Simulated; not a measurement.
## WSe₂: a failed or faulty run and its cure

System: WSe₂ (slab, 6 atoms in the cell).
Method of run 1: DFT, PBE, dispersion d3bj, plane waves, PAW, PAW set soft_1, Ueff = 30 eV on W f.

Text and figures count atoms from 1; the logs count them from 0 in places.

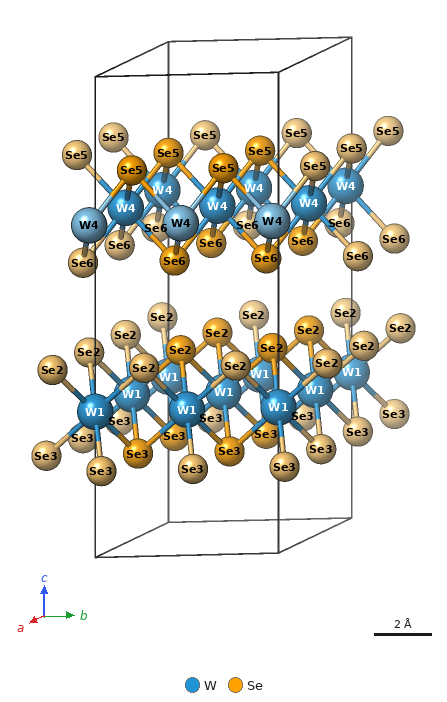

The structure (ball-and-stick view of the 2 × 2 repeat of the cell, with the vacuum cut short, seen slightly off an axis; neighbours outside the cell are drawn fainter; atoms are numbered from 1 in the order of the input). Near neighbours in the crystal (not all of them lie inside the picture): W has 6 Se at 2.56 Å; Se has 3 W at 2.56 Å.

### Input, run 1
```yaml
crystal:
  lattice:
    - [3.2437854901, 0.0, 0.0]
    - [-1.621892745, 2.8092006388, 0.0]
    - [0.0, 0.0, 24.4564926079]
  atoms:
    - { symbol: W, position: [0.0, 0.0, 0.2551111172] }
    - { symbol: Se, position: [0.3333333333, 0.6666666667, 0.3262220152] }
    - { symbol: Se, position: [0.6666666667, 0.3333333333, 0.1840002192] }
    - { symbol: W, position: [1.1666666667, 1.0, 0.5334930754] }
    - { symbol: Se, position: [0.8333333333, 0.3333333333, 0.6046039735] }
    - { symbol: Se, position: [0.5, 0.6666666667, 0.4623821774] }
basis:
  ecutwfc: 420
kpoints:
  mp_grid: { grid: [12, 12, 1] }
hamiltonian:
  xc: pbe
  pseudopotentials: { kind: paw, paw: { folder: soft_1 } }
  dispersion: d3bj
  hubbard: { sites: [{ species: W, l: f, u_eff: 30.0 }] }
scf:
  occupations: { method: gaussian, width: 0.1 }
  max_iter: 60
output:
  forces: true
  eigenvalues: true
efield:
  axis: 3
  dipole_correction: true
  ramp_width: 0.04
```

Launched with:
```bash
dft run input.yaml --threads 2 --pin off --max-ram 6144MiB --backend cpu --events-out ev --progress --plain --runs-dir out
```

Hardware: 2 threads of Arm Neoverse N1, 98 GiB of memory available, shared host.

### Output (run 1)
```
Error: inconsistent input (hamiltonian.hubbard.sites[].l, hamiltonian.hubbard.sites[].shell): hamiltonian.hubbard: the W pseudopotential carries no l=3 pseudo-atomic shell — pick an l its table provides
```

### Diagnose this run and give a change of the input that cures it.

This input holds a deliberate fault: a U on a shell that isn't there (`hamiltonian.hubbard`). The program refused the input: “inconsistent input (hamiltonian.hubbard.sites[].l, hamiltonian.hubbard.sites[].shell): hamiltonian.hubbard: the W pseudopotential carries no l=3 pseudo-atomic shell — pick an l its table provides”

A run of the same system that converges differs from this input as follows (lines with − go, lines with + come):
```diff
-  hubbard: { sites: [{ species: W, l: f, u_eff: 30.0 }] }
-  max_iter: 60
```

### Output, shortened to warnings, some set-up lines, iterations and results (run 2)
```
Basis set: ecut = 420 eV, 4425 PW (Γ), exchange–correlation on 48×48×360 points (8 copies of the dense FFT grid, shifted against one another)
Symmetry: 1 space group operations
k-points: 74 of 144 (time reversal used)
Initial density: superposition of atomic densities (neutral atoms: chi_scale 0, normalization atom)
[...]
SCF iter   1: F=—  HF=-42652.839619 eV  |F-HF|=—  |Δ(HF+E_count)|=         —  Δρ=2.32e-2  dr2=1.99e0  ethr=2.12e-3  p=-0.000 e·Å  D=-5.81e-9 V/Å  ΔV_dip=0.00 eV  …
SCF iter   2: F=—  HF=-42652.504122 eV  |F-HF|=—  |Δ(HF+E_count)|=   3.35e-1  Δρ=1.22e-2  dr2=9.16e-1  ethr=2.12e-3  p=0.000 e·Å  D=3.22e-4 V/Å  ΔV_dip=-0.01 eV  …
SCF iter   3: F=—  HF=-42652.292102 eV  |F-HF|=—  |Δ(HF+E_count)|=   2.12e-1  Δρ=2.57e-3  dr2=2.71e-2  ethr=9.96e-4  p=-0.000 e·Å  D=-1.15e-4 V/Å  ΔV_dip=0.00 eV  …
SCF iter   4: F=—  HF=-42652.286664 eV  |F-HF|=—  |Δ(HF+E_count)|=   5.44e-3  Δρ=5.38e-4  dr2=4.84e-4  ethr=2.94e-5  p=0.000 e·Å  D=5.01e-5 V/Å  ΔV_dip=-0.00 eV  …
SCF iter   5: F=—  HF=-42652.286846 eV  |F-HF|=—  |Δ(HF+E_count)|=   1.82e-4  Δρ=1.50e-4  dr2=6.33e-5  ethr=5.26e-7  p=-0.000 e·Å  D=-3.84e-5 V/Å  ΔV_dip=0.00 eV  …
SCF iter   6: F=—  HF=-42652.286732 eV  |F-HF|=—  |Δ(HF+E_count)|=   1.14e-4  Δρ=4.50e-5  dr2=1.15e-5  ethr=6.88e-8  p=0.000 e·Å  D=4.17e-6 V/Å  ΔV_dip=-0.00 eV  …
SCF iter   7: F=—  HF=-42652.286733 eV  |F-HF|=—  |Δ(HF+E_count)|=   9.74e-7  Δρ=1.40e-5  dr2=6.77e-7  ethr=1.25e-8  p=-0.000 e·Å  D=-1.46e-6 V/Å  ΔV_dip=0.00 eV  …
SCF iter   8: F=-42652.286733 eV  HF=-42652.286733 eV  |F-HF|=2.27e-9  |Δ(HF+E_count)|=   3.36e-7  Δρ=4.53e-6  dr2=6.74e-8  ethr=1.09e-10  p=0.000 e·Å  D=1.40e-6 V/Å  …
SCF 1 converged in 8 iterations: F = -42652.286733 eV  dr2 = 6.74e-8
SCF converged after 8 iterations
Free energy (F): -42652.286733 eV
Harris-Foulkes:  -42652.286733 eV  (|F-HF|=2.27e-9)
Internal energy: -42652.273482 eV  (E = F + TS)
E sigma→0 (E₀):  -42652.280108 eV
Entropy (-TS):   -0.013251 eV (-2.208 meV/atom)
Fermi energy:    5.140195 eV
Dipole field:    D = 0.000002 V/Å  (p = 0.000002 e·Å, saw-weighted, corrected)
Work function:   Φ+ = 4.3564 eV   Φ− = 4.3564 eV
Levels:          The Fermi level and band energies are counted from a zero that moves with the ramp; work functions are not
--- Per-component energies (eV) ---
  E_band       = -2442.405184
  E_kinetic    = 1288.709964
  E_local      = -88790.885088  (includes V_loc(G=0)·N_el)
  E_nonlocal   = -1466.842669
  E_hartree    = 44214.215147
  E_xc         = -876.677193
  E_vxc        = -825.600941  (∫ρ·V_xc dr)
  E_paw        = -25675.473388  (= ΣΔE_a)
  E_vpaw       = -1076.210908  (= ΣTr[D̂ρ^β])
  E_aug_tail   = -0.001196  (compensation charges beyond the density's cutoff)
  E_efield     = 0.000000  (sawtooth field / dipole correction)
  E_vefield    = 0.000000  (∫n·V_field dr)
  E_ewald      = 28657.067884
  E_disp       = -2.386945  (pairwise vdW)
  E_smearing   = -0.013251  (= −TS)
  E_closure    = 0.000000  (closes the sum)
  Σ components = -42652.286733   (vs F -42652.286733, Δ=0.00e0)
--- Forces (eV/Å), atoms counted from 1 ---
  atom   1  W     -0.01881220     0.00384201     0.01022491
  atom   2  Se    -0.05658117    -0.00225678    -0.12826115
  atom   3  Se    -0.00334551    -0.00158556     0.03827748
  atom   4  W      0.01881209     0.00384202    -0.01024696
  atom   5  Se     0.00334541    -0.00158553    -0.03826495
  atom   6  Se     0.05658130    -0.00225678     0.12827511
  max |Σ_I F_I| component: 4.44e-6 eV/Å
```

### The two runs side by side

```tsv
quantity	run 1	run 2
outcome	refused	converged
free energy per atom (eV)	–	−7108.7145
gap on the mesh (eV)	–	0.00
work function (eV)	–	4.36
largest force (eV/Å)	–	0.140
SCF iterations	–	8
irreducible k-points	–	74
plane waves at Γ	–	4425
```

Notes on run 2: Spin–orbit coupling is left out, which matters for W.
